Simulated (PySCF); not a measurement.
**Atomic calculation for S⁻**

- system: S⁻, configuration 1s2 2s2 2p6 3s2 3p5, multiplicity 2.
- method: unrestricted BLYP, aug-cc-pCVTZ-DK, spin-free X2C-1e, Gaussian nucleus (PySCF)

Input:
```python
from pyscf import gto, scf, dft, mp, cc
import basis_set_exchange as bse
mol = gto.M(atom="S 0 0 0", charge=-1, spin=1, symmetry="D2h",
            basis=gto.basis.parse(bse.get_basis("aug-cc-pCVTZ-DK", elements=["S"], fmt="nwchem")),
            nucmod="G")
mf = dft.UKS(mol, xc="BLYP").sfx2c1e()
mf.irrep_nelec = {'Ag': (3, 3), 'B1u': (2, 2), 'B2u': (2, 2), 'B3u': (2, 1)}
mf.kernel()
```

The script is an equivalent of what the driver set up; the driver started from orbitals of its own, so the log can be shorter than this script's would be, and it computed the properties (radii, ⟨L²⟩, response) afterwards. It held the occupations shell by shell, which the script's counts by irreducible representation don't always enforce.

Hardware: 1 CPU thread, shared host.

Output (extracts):
```
damping factor = 0
level_shift factor = 0
DIIS = <class 'pyscf.scf.diis.CDIIS'>
diis_start_cycle = 1
diis_space = 10
diis_damp = 0
SCF conv_tol = 1e-09
SCF conv_tol_grad = None
number electrons alpha = 9  beta = 8
XC functionals = BLYP
    A. D. Becke.,  Phys. Rev. A 38, 3098 (1988)
    C. Lee, W. Yang, and R. G. Parr.,  Phys. Rev. B 37, 785 (1988)
    B. Miehlich, A. Savin, H. Stoll, and H. Preuss.,  Chem. Phys. Lett. 157, 200 (1989)
cycle= 1 E= -399.299420271865  delta_E= -0.0169  |g|= 0.0151  |ddm|= 0.324
cycle= 2 E= -399.299553669669  delta_E= -0.000133  |g|= 0.00428  |ddm|= 0.0389
cycle= 3 E= -399.299547369588  delta_E= 6.3e-06  |g|= 0.00537  |ddm|= 0.0195
cycle= 4 E= -399.299569396723  delta_E= -2.2e-05  |g|= 0.0011  |ddm|= 0.0112
cycle= 5 E= -399.299569879365  delta_E= -4.83e-07  |g|= 0.000129  |ddm|= 0.00151
cycle= 6 E= -399.299569895139  delta_E= -1.58e-08  |g|= 1.67e-05  |ddm|= 0.000438
cycle= 7 E= -399.299569895374  delta_E= -2.36e-10  |g|= 2.91e-06  |ddm|= 5.46e-05
converged SCF energy = -399.299569895374  <S^2> = 0.75403948  2S+1 = 2.0040354
```

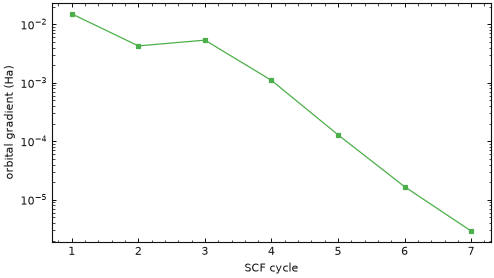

Fig. 1: Convergence: orbital gradient against the SCF cycle. The residual falls almost steadily, with no more than small rises or pauses. It goes from 0.015 to 2.9×10⁻⁶ in 7 steps.

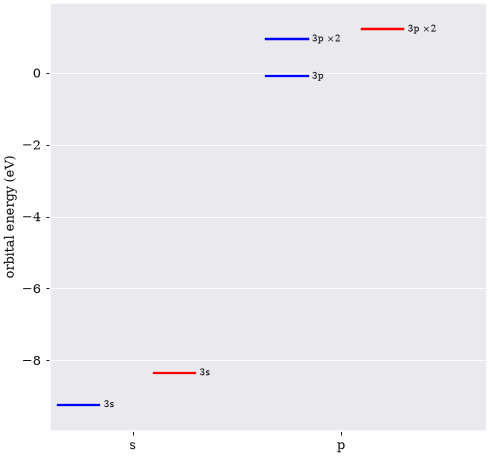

Fig. 2: Orbital energies of the mean field, from the top down to −9.24 eV, by angular momentum, α spin at the left of each column and β at the right; ×n counts the orbitals under one label. The highest filled orbital is 3p β at 1.21 eV, the lowest empty one p β at 1.47 eV. A filled level above zero isn't a property of the atom (see the remarks).

Key numbers:

| quantity | value |
| --- | --- |
| outcome | converged; a filled orbital lies above zero |
| total energy | −399.299570 hartree |
| ⟨S²⟩ | 0.754 |
| ⟨L²⟩ | 2.03 |
| SCF iterations | 7 |
| CPU time | 0.8 s (integrals apart) |

Notes:

The highest filled orbital (3p, 1.21 eV) lies above zero. That is common for anions, where the functional's self-interaction leaves the outer electrons unbound; only the finite basis holds them, so such levels depend on it.
